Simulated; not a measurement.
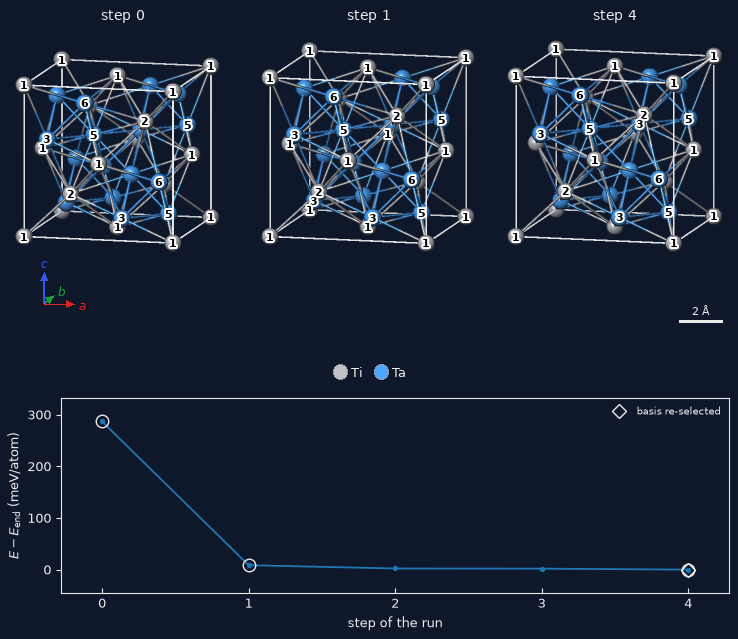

Frames of a relaxation of a crystal of Ta$_{2}$Ti (built on the cubic Laves (C15)_227 type) (coarse preliminary run), marked on the history of the run. A ball-and-stick model of the conventional cell (4 times the calculation's cell), seen from a free direction. Lengths and directions refer to the drawn axes.

Case: cubic Laves (C15) type (Fd-3m, No. 227).

Theory: DFT PBE, scalar-relativistic, plane waves, PAW. (plane-wave cutoff 420 eV; k-point mesh 4 × 4 × 4; occupations gaussian; smearing width 0.1 eV; no spin polarisation; cell and atoms relaxed; force threshold 0.04 eV/Å; at most 70 steps)

**What happens along the run?**

No atom moves by more than 0.005 Å relative to the cell. Cell: a = b = c 7.284 → 7.710 Å (+5.9 %). Volume +18.6 %. Among the contacts that change: Ti–Ti 3.154 → 3.339 Å, Ta–Ti 3.020 → 3.197 Å, Ta–Ta 2.575 → 2.726 Å. The space group stays Fd-3m (No. 227). The energy falls by 287 meV per atom in 3 accepted moves (4 points after the start). All forces vanish by symmetry, so only the cell relaxes. Pressure: 35.44 GPa at the start and 0.09 GPa at the end. At 1 point the geometry stayed and the basis and grid were re-selected for the new cell (energy shift of 1.9 meV per atom at most each time). The run took 24 s on 1 thread of AMD EPYC 7R43 64-Core Processor (Zen 3) (shared host), peak memory 0.44 GiB. Energy changes below include the shifts from bases selected anew. From step 0 to 1: volume +15.3 %, energy −278 meV per atom. From step 1 to 4: volume +2.8 %, energy −8.6 meV per atom.
